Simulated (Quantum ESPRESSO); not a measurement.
# puckered GeS, 1 layer, stepped through strain along the second axis, part 3 of 7

What law, if any, do the results for puckered GeS, 1 layer follow against strain along the second axis?

Quantum ESPRESSO 7.5; plane-wave DFT, PBE, GBRV ultrasoft pseudopotentials.

So far. Step 2 (Relaxing cell and ions of the reference):  The last row is no step: it is a fresh SCF in the final cell with a new plane-wave basis, -0 meV from the row before. Step 3 (Relaxing the ions, -4 %): The relaxation lowers the energy by 1 meV an atom.

### 4. SCF with pw.x, -4 %

The self-consistent run of this member.

Input file m0.scf.in:

```
&control
  prefix = 'm0.scf'
  outdir = './out'
  pseudo_dir = './pseudo'
  calculation = 'scf'
  tprnfor = .true.
/
&system
  ibrav = 0
  nat = 4
  ntyp = 2
  ecutwfc = 40
  ecutrho = 200
  occupations = 'smearing'
  smearing = 'fd'
  degauss = 0.002
  nbnd = 24
/
&electrons
  conv_thr = 1e-09
  mixing_beta = 0.4
  electron_maxstep = 120
  mixing_mode = 'plain'
/
ATOMIC_SPECIES
  Ge  72.6300  ge_pbe_v1.4.uspp.F.UPF
  S   32.0600  s_pbe_v1.4.uspp.F.UPF
CELL_PARAMETERS angstrom
  4.51461824500000 0.00000000000000 0.00000000000000
  0.00000000000000 3.49477729152000 0.00000000000000
  0.00000000000000 0.00000000000000 17.44000000000000
ATOMIC_POSITIONS crystal
  Ge  0.065899638500 0.000000000000 0.425642066900
  S   0.434100361500 0.500000000000 0.438991188700
  S   0.934100361500 0.000000000000 0.561008811300
  Ge  0.565899638500 0.500000000000 0.574357933100
K_POINTS automatic
  8 8 1 0 0 0
```

The run is started by

```console
OMP_NUM_THREADS=1 mpirun -n 4 pw.x -nk 4 -in m0.scf.in > m0.scf.out
```

The program printed:

```text
[banner, memory and clock lines left out]
Program PWSCF v.7.5 starts
[citation notice left out]

[...]
Message from routine setup:
[...]
bravais-lattice index     =            0
     lattice parameter (alat)  =       8.5314  a.u.
     unit-cell volume          =    1856.8791 (a.u.)^3
     number of atoms/cell      =            4
     number of atomic types    =            2
     number of electrons       =        40.00
     number of Kohn-Sham states=           24
     kinetic-energy cutoff     =      40.0000  Ry
     charge density cutoff     =     200.0000  Ry
     scf convergence threshold =      1.0E-09
     mixing beta               =       0.4000
     number of iterations used =            8  plain     mixing
     Exchange-correlation=  SLA  PW   PBX  PBC
                           (   1   4   3   4   0   0   0)

[...]
PseudoPot. # 1 for Ge read from file:
     ./pseudo/ge_pbe_v1.4.uspp.F.UPF
     Pseudo is Ultrasoft + core correction, Zval = 14.0
     Generated by new atomic code, or converted to UPF format
     Using radial grid of  873 points,  6 beta functions with:
                l(1) =   0
                l(2) =   0
                l(3) =   1
                l(4) =   1
                l(5) =   2
                l(6) =   2
     Q(r) pseudized with  8 coefficients,  rinner =    1.400   1.400   1.400
                                                       1.400   1.400

     PseudoPot. # 2 for S  read from file:
     ./pseudo/s_pbe_v1.4.uspp.F.UPF
     Pseudo is Ultrasoft + core correction, Zval =  6.0
     Generated by new atomic code, or converted to UPF format
     Using radial grid of  907 points,  6 beta functions with:
                l(1) =   0
                l(2) =   0
                l(3) =   1
                l(4) =   1
                l(5) =   2
                l(6) =   2
     Q(r) pseudized with  8 coefficients,  rinner =    1.300   1.300   1.300
                                                       1.300   1.300

     atomic species   valence    mass     pseudopotential
     Ge               14.00    72.63000     Ge( 1.00)
     S                 6.00    32.06000     S ( 1.00)

      4 Sym. Ops. (no inversion) found ( 2 have fractional translation)

[...]
number of k points=    25  Fermi-Dirac smearing, width (Ry)=  0.0020
[...]
Dense  grid:    88699 G-vectors     FFT dimensions: (  40,  30, 150)

     Smooth grid:    63513 G-vectors     FFT dimensions: (  36,  30, 135)

     Initial potential from superposition of free atoms

     starting charge      39.9982, renormalised to      40.0000

     negative rho (up, down):  2.393E-04 0.000E+00
     Starting wfcs are   26 randomized atomic wfcs

     per-process dynamical memory:    73.6 Mb

     Self-consistent Calculation

     iteration #  1     ecut=    40.00 Ry     beta= 0.40
     Davidson diagonalization with overlap
     ethr =  1.00E-02,  avg # of iterations =  2.7

     Threshold (ethr) on eigenvalues was too large:
     Diagonalizing with lowered threshold

     Davidson diagonalization with overlap
     ethr =  3.50E-04,  avg # of iterations =  2.1

     negative rho (up, down):  1.136E-04 0.000E+00

     total energy              =    -475.53669486 Ry
     estimated scf accuracy    <       0.13830826 Ry

     iteration #  2     ecut=    40.00 Ry     beta= 0.40
[...]
negative rho (up, down):  4.447E-05 0.000E+00

[...]
total energy              =    -475.56188101 Ry
     estimated scf accuracy    <       0.01514202 Ry

     iteration #  3     ecut=    40.00 Ry     beta= 0.40
[...]
negative rho (up, down):  7.478E-05 0.000E+00

[...]
total energy              =    -475.56239691 Ry
     estimated scf accuracy    <       0.00409668 Ry

     iteration #  4     ecut=    40.00 Ry     beta= 0.40
[...]
negative rho (up, down):  6.455E-05 0.000E+00

[...]
total energy              =    -475.56265269 Ry
     estimated scf accuracy    <       0.00022073 Ry

     iteration #  5     ecut=    40.00 Ry     beta= 0.40
[...]
negative rho (up, down):  5.542E-05 0.000E+00

[...]
total energy              =    -475.56268633 Ry
     estimated scf accuracy    <       0.00002953 Ry

     iteration #  6     ecut=    40.00 Ry     beta= 0.40
[...]
negative rho (up, down):  5.292E-05 0.000E+00

[...]
total energy              =    -475.56269400 Ry
     estimated scf accuracy    <       0.00000242 Ry

[...]
iteration #  9     ecut=    40.00 Ry     beta= 0.40
[...]
negative rho (up, down):  5.765E-05 0.000E+00

[...]
total energy              =    -475.56269465 Ry
     estimated scf accuracy    <       0.00000002 Ry

     iteration # 10     ecut=    40.00 Ry     beta= 0.40
[...]
negative rho (up, down):  5.872E-05 0.000E+00

[...]
total energy              =    -475.56269465 Ry
     estimated scf accuracy    <          3.1E-09 Ry

     iteration # 11     ecut=    40.00 Ry     beta= 0.40
[...]
negative rho (up, down):  5.942E-05 0.000E+00

[...]
total energy              =    -475.56269465 Ry
     estimated scf accuracy    <          1.2E-09 Ry

     iteration # 12     ecut=    40.00 Ry     beta= 0.40
[...]
negative rho (up, down):  6.052E-05 0.000E+00

[...]
End of self-consistent calculation

          k = 0.0000 0.0000 0.0000 (  7959 PWs)   bands (ev):

   -25.4739 -25.4662 -25.4583 -25.4558 -25.4258 -25.4176 -25.4147 -25.4112
   -25.4008 -25.3945 -15.5418 -13.8462  -8.9897  -6.2455  -5.7673  -5.0264
    -3.8402  -3.0648  -2.5908  -1.4338   0.2604   1.9413   2.5678   3.4568

          k = 0.0000 0.1615 0.0000 (  7937 PWs)   bands (ev):

   -25.4715 -25.4636 -25.4597 -25.4571 -25.4252 -25.4177 -25.4157 -25.4127
   -25.3999 -25.3940 -15.4035 -13.7581  -9.0576  -6.4721  -5.6415  -4.9338
    -4.2694  -3.2324  -2.6851  -1.4881   0.4075   2.1008   2.6631   3.0319

[...]
the Fermi energy is    -0.4160 ev

!    total energy              =    -475.56269465 Ry
     estimated scf accuracy    <          1.2E-10 Ry
     smearing contrib. (-TS)   =      -0.00000000 Ry
     internal energy E=F+TS    =    -475.56269465 Ry

     The total energy is F=E-TS. E is the sum of the following terms:
     one-electron contribution =   -1353.76518652 Ry
     hartree contribution      =     696.29539902 Ry
     xc contribution           =    -133.32781377 Ry
     ewald contribution        =     315.23490662 Ry

     convergence has been achieved in  12 iterations

     negative rho (up, down):  6.052E-05 0.000E+00

     Forces acting on atoms (cartesian axes, Ry/au):

     atom    1 type  1   force =     0.00020593    0.00000000   -0.00026712
     atom    2 type  2   force =    -0.00020593    0.00000000   -0.00011931
     atom    3 type  2   force =    -0.00020593    0.00000000    0.00011931
     atom    4 type  1   force =     0.00020593   -0.00000000    0.00026712

     Total force =     0.000584     Total SCF correction =     0.000044

[...]
```

Elapsed: 37 s, on 4 MPI ranks of Arm Neoverse V1, shared host; peak memory 0.54 GiB; 2.5 min of CPU time.

Numbers from this step:

```
free energy                          : -6470.3601 eV
Fermi energy                         : -0.416 eV
valence top, on the run's zero       : -1.325 eV
conduction bottom, on the run's zero : 0.1883 eV
gap by band count                    : 1.513 eV
```

### 5. Electrostatic potential, -4 %

plot_num = 11 writes the bare and Hartree potential, from which vacuum levels or, in a crystal, the mean potential are read.

Input file m0.pot.in:

```
&inputpp
  prefix = 'm0.scf'
  outdir = './out'
  filplot = 'm0.pot.dat'
  plot_num = 11
/
```

The run is started by

```console
OMP_NUM_THREADS=1 mpirun -n 4 pp.x -in m0.pot.in > m0.pot.out
```

The program printed:

```text
[banner, memory and clock lines left out]
Program POST-PROC v.7.5 starts

          URL

     ./out/m0.scf.save/

     IMPORTANT: XC functional enforced from input :
     Exchange-correlation= PBE
                           (   1   4   3   4   0   0   0)
     Any further DFT definition will be discarded
     Please, verify this is what you really want

     negative rho (up, down):  6.052E-05 0.000E+00

     Calling punch_plot, plot_num =  11
     Writing data to file  m0.pot.dat
     Message from routine chdens:
     namelist plot not found or invalid, exiting
```

The job ended after 1.1 s (4 MPI ranks; peak memory 0.1 GiB).

Read from the output:

| Item | Value |
| --- | --- |
| slope of the potential above | 7.57e-5 eV/Å |
| upper vacuum line continued to the top atoms, over the valence top | 4.986 eV |
| slope of the potential below | -5.31e-5 eV/Å |
| lower vacuum line continued to the bottom atoms, over the valence top | 4.986 eV |
| vacuum level at the upper face over the valence top of the mesh | 4.987 eV |
| vacuum level at the lower face over the valence top of the mesh | 4.987 eV |

Electrostatic potential energy of an electron; zero at the highest filled level of the SCF mesh. The potential energy, planar mean by z:

```csv
z (Å),"potential energy, planar mean (eV)"
0,4.99
2,4.99
4,4.98
6,4.35
8,-7.99
10,-11.9
12,4.86
14,4.99
16,4.99
```

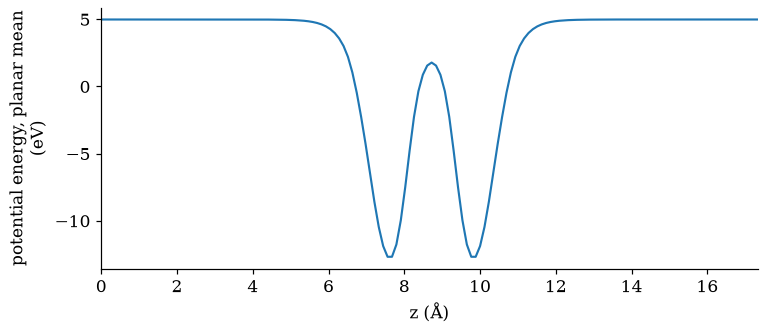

Potential energy, planar mean, plotted against z.

(Part 3 of 7 ends here.)

[Logs are printed without paths, hosts, clocks, repeated set-up lines and the standing remarks that a program may print on its own settings, such as how far it seeks lower states.]

[Hosts, paths, dates, database ids (printed as entryN), source tags and the programs' standing remarks are cut or masked in the printed files.]

[Maps of the electrostatic potential energy from the unnamed code leave out the sawtooth potential of an applied field or a dipole correction, so their vacuum need not be flat; planar profiles and work functions include it.]
